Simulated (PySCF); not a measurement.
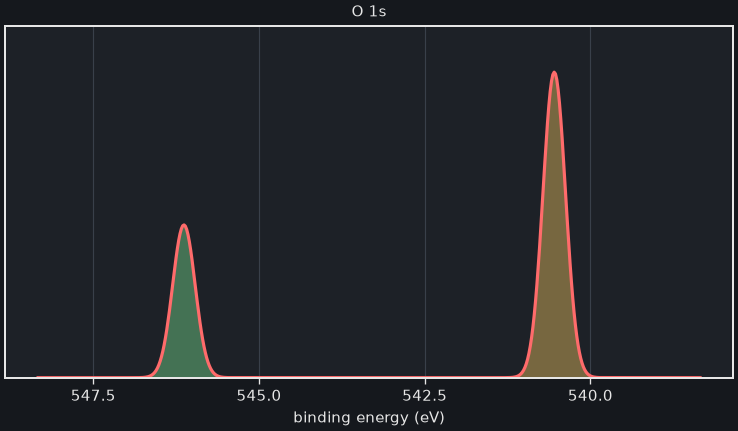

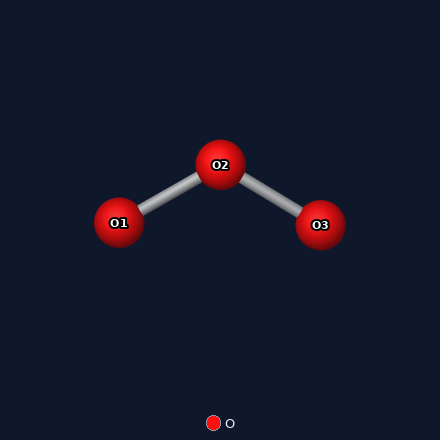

Simulated XPS of O₃ (ozone), SMILES O=[O+][O-]. Vertical core-electron binding energies by ΔSCF (PBE, pcX-2 on the ionised atom, pcseg-1 elsewhere, spin-free X2C; PySCF 2.14.0, at a PBE0-D3(BJ)/def2-SVP geometry (no frequency check)), gas phase, against the vacuum level. One atom of each kind was ionised; within a panel, areas follow the number of like atoms, Gaussians of 0.4 eV full width. Only the regions named are shown.

### Which atoms give which peak?

| level | atoms | binding energy (eV) |
| --- | --- | --- |
| O 1s | O2 | 546.1 |
| O 1s | O1, O3 | 540.5 |

### How large is the chemical shift across the O 1s region?

5.6 eV, from O1, O3 at 540.5 eV to O2 at 546.1 eV.

Timing: the PySCF run behind this (3 atoms in its input) needed 2.3 s of wall time on one thread of Arm Neoverse N1, with a peak memory of 0.28 GiB. The host was shared with other jobs, which can slow a run.
